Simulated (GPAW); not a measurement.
# ScTe: crystal density minus free atoms

ScTe (space group P6₃/mmc, No. 194), with a = 4.155 Å and c = 6.894 Å. Plotted is the density by PBE in GPAW (a 450 eV cutoff and 7 × 7 × 4 k-points) minus the superposed densities of free spherical atoms, in a plane that holds the shortest Te–Sc distance. The cell and the atoms were relaxed with PBE first. Red marks more electrons than in the free atoms, blue fewer; grey discs hide the 0.65 Å about each nucleus in or near the plane.

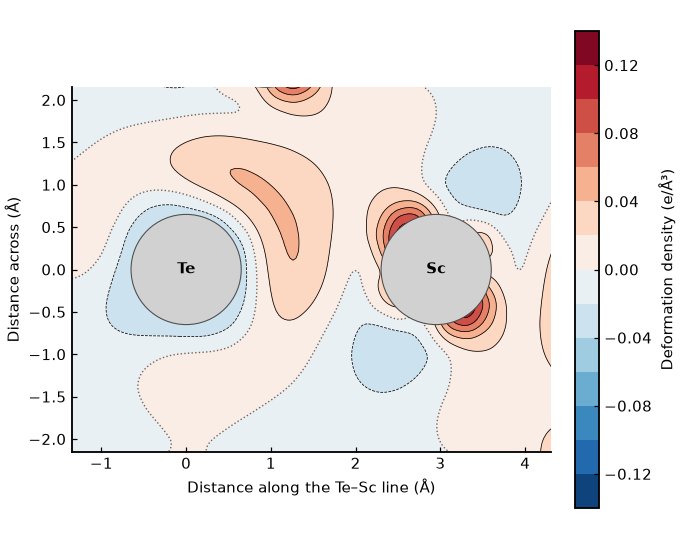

Te and Sc are 2.95 Å apart. Along the line between them the deformation density peaks 1.23 Å from Te, at 0.041 e/Å³; halfway it is 0.034 e/Å³. Counted over the region closer to an atom than to any other, the charges are Te −0.09 e and Sc +0.09 e (positive where electrons were lost). Whether ScTe takes this structure at room conditions isn't tested here.

Unless a measurement is named, the values are calculated.

Measured cost: 12 s on 4 MPI ranks of Arm Neoverse V2, shared host (GPAW, SCF and density, PBE, ScTe, 4 atoms, k-mesh 7×7×4, cutoff 450 eV).
